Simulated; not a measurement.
# AlClH$_{5}$N: what the fields show

The calculation's input:

```
crystal:
  periodic: [false, false, false]
  atoms:
    - { symbol: Al, position_ang: [-0.063292, 0.482602, -0.527792] }
    - { symbol: "N", position_ang: [-0.027021, 0.113582, 2.542914] }
    - { symbol: H, position_ang: [-0.747147, -0.366175, 3.067763] }
    - { symbol: H, position_ang: [0.857737, 0.028859, 3.026839] }
    - { symbol: H, position_ang: [1.388683, -0.030702, -0.849261] }
    - { symbol: H, position_ang: [-1.421535, -0.209566, -0.903262] }
    - { symbol: Cl, position_ang: [-0.213617, 2.52282, 0.297495] }
    - { symbol: H, position_ang: [-0.260308, 1.118081, 2.459302] }
basis:
  gaussian: { orbitals: def2-mTZVP }
hamiltonian:
  xc: b3lyp
relax:
  f_tol: 0.03
  max_steps: 50
output:
  orbitals: {}
```

Command:

```sh
dft run input.yaml --threads 2 --pin off --max-ram 3072MiB --backend cpu --events-out ev --progress --plain --runs-dir out
```

The fields are those of the run's last geometry, not of the input's.

These are results of RKS B3LYP/def2-mTZVP, not measurements.

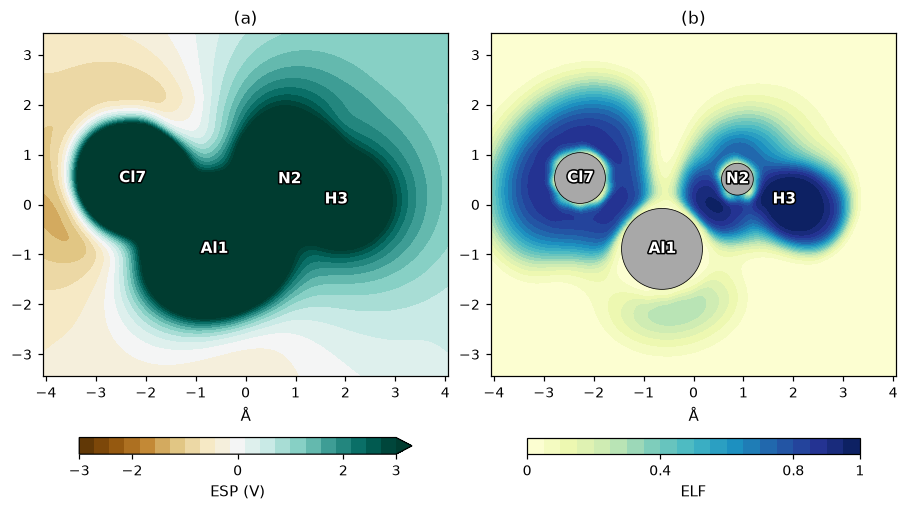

Figure 1. (a) molecular electrostatic potential; (b) electron localisation function on the plane of atoms Al1, N2 and H3. Grey discs cover the atomic cores in the ELF map.

Describe what can be read from this map.

- Atoms in the plane: Al, N, H and Cl.
- Al–N (2.06 Å): the ELF peaks at about 0.95 in the valence shell of N, 0.7 Å from its nucleus, and is about 0.80 at the midpoint.
- Al–Cl (2.17 Å): the ELF peaks at about 0.90 in the valence shell of Cl, 1.0 Å from its nucleus, and is about 0.80 at the midpoint.
- N–H (1.02 Å): the ELF climbs to about 1 towards the hydrogen, as it does in any bond to H (an ordinary covalent bond to hydrogen).
- The ELF also peaks beside Cl7, away from the bonds: lone-pair regions.
- In this plane, outside the dense part of the molecule, the potential is most negative (−1.4 V) near Cl7.

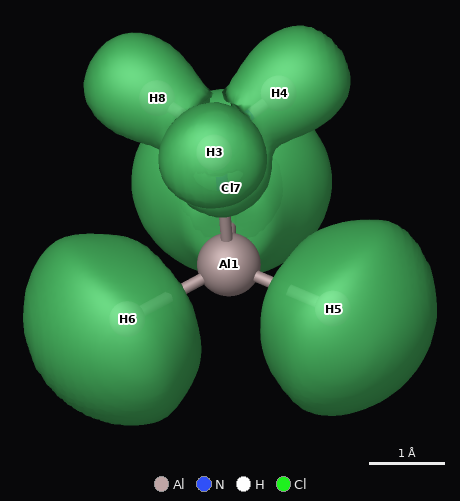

Figure 2. Isosurface of the electron localisation function at 0.75 (green), seen at an oblique angle. Core shells and regions of very low density are left out.

Describe the localisation domains.

The ELF exceeds this value in two regions around hydrogen nuclei, one region on Cl in which the atom's valence shell and bonds are merged and one joined region spread over several atoms (H, N), in which their bonds and any lone pairs are merged.

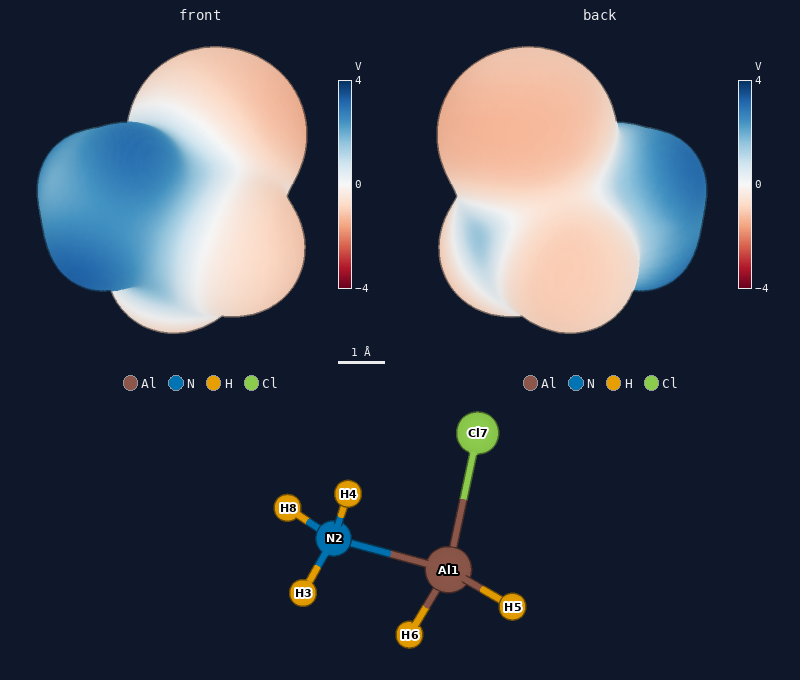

Figure 3. The electrostatic potential painted on the density surface at 0.002 e/bohr³, seen from the front and from behind; red is negative and blue positive. The bare structure is drawn below in the same view.

Which sites attract a positive test charge, and which a negative one?

A positive charge is drawn to the negative regions and a negative charge to the positive ones. The most negative region (about −1.3 V) lies over Cl7, the most positive (about +3.1 V) over H3.

The B3LYP/def2-mTZVP relaxation behind this (8 atoms in its input) took 14 s of wall time on 2 threads of AMD EPYC 9R45 (Zen 5), with a peak memory of 0.17 GiB. The host was shared, so the time is rough. The program was a development build.
